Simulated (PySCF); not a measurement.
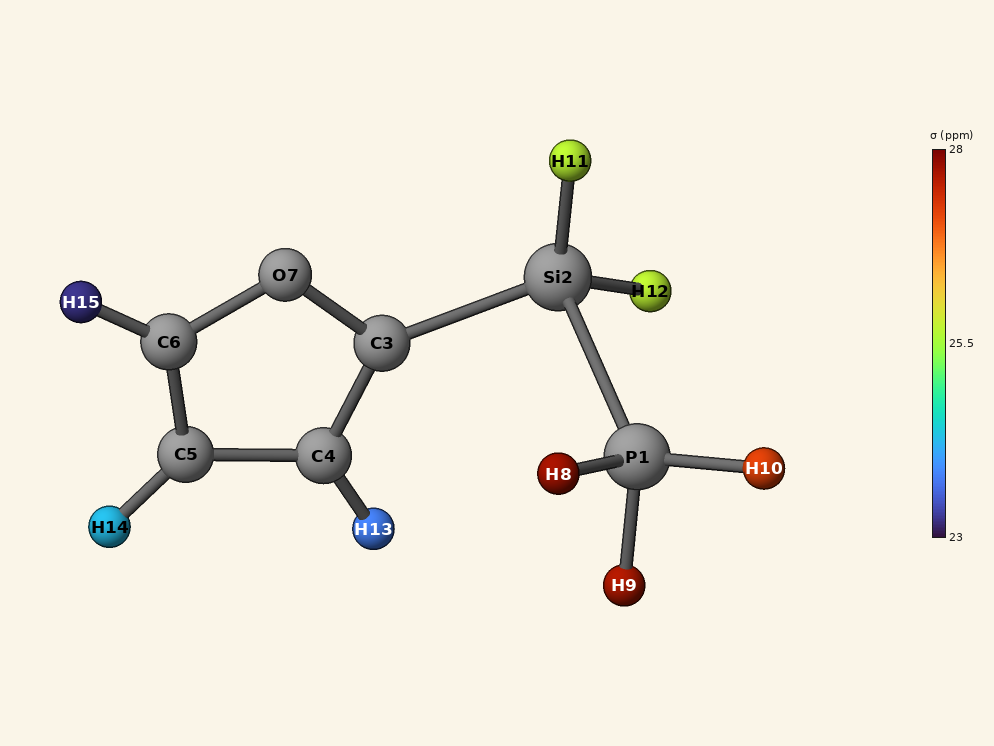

Atoms are coloured by their isotropic NMR shieldings (H only, the others grey). Charge +1, singlet. Geometry: an image of a reaction path computed with GFN2-xTB, not a minimum. Level of theory: GIAO PBE0/pcSseg-1 NMR shielding, non-relativistic, gas phase (PySCF 2.14.0).

> Which H atom is the most shielded (lowest chemical shift)?

H8 (27.72 ppm).

> Which H atom is the least shielded (highest chemical shift)?

H15 (23.25 ppm).

> How wide is the range of H shifts?

4.47 ppm.

List the isotropic NMR shieldings of the H atoms.

```csv
atom,σ (ppm)
H8,27.72
H9,27.65
H10,27.19
H11,25.68
H12,25.70
H13,23.81
H14,24.28
H15,23.25
```

Run time: the PBE0/pcSseg-1 NMR shielding run behind this (15 atoms in its input) needed 18 s (wall time) on one thread of Intel Xeon Platinum 8488C, with a peak memory of 0.82 GiB. The host was shared, so the time is rough.
